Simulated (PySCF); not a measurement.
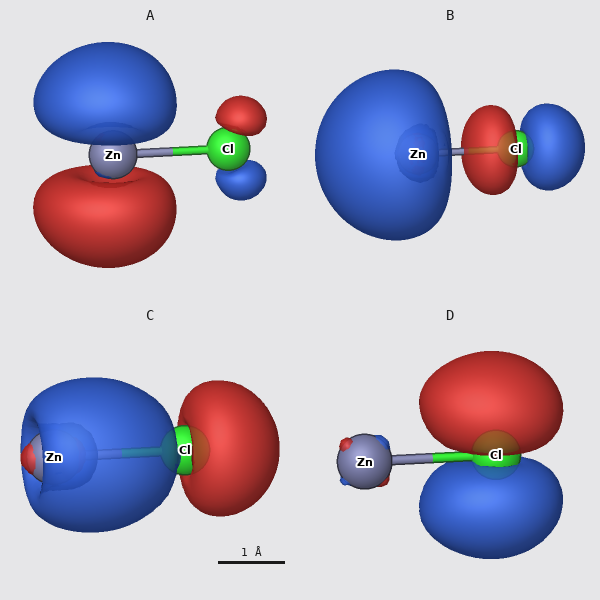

Figure. ZnCl (charge +1). Four frontier orbitals, each drawn at the value that holds 80 % of its norm (blue and red are the two phases), in no order; of a degenerate pair one member is drawn.

Method: PBE0/x2c-SVPall, spin-free X2C-1e, Gaussian nucleus, at a bond length of 2.075 Å (PySCF 2.14.0).

**Label each orbital by symmetry, say whether it is occupied, and order them by energy.**

Orbital C: σ, occupied, −17.06 eV; shared between the atoms (Zn 35 %, Cl 65 %).
Orbital D: π, occupied, −14.98 eV; mainly on Cl (95 %).
Orbital B: σ, empty, −11.22 eV; mainly on Zn (80 %).
Orbital A: π, empty, −5.91 eV; mainly on Zn (95 %).
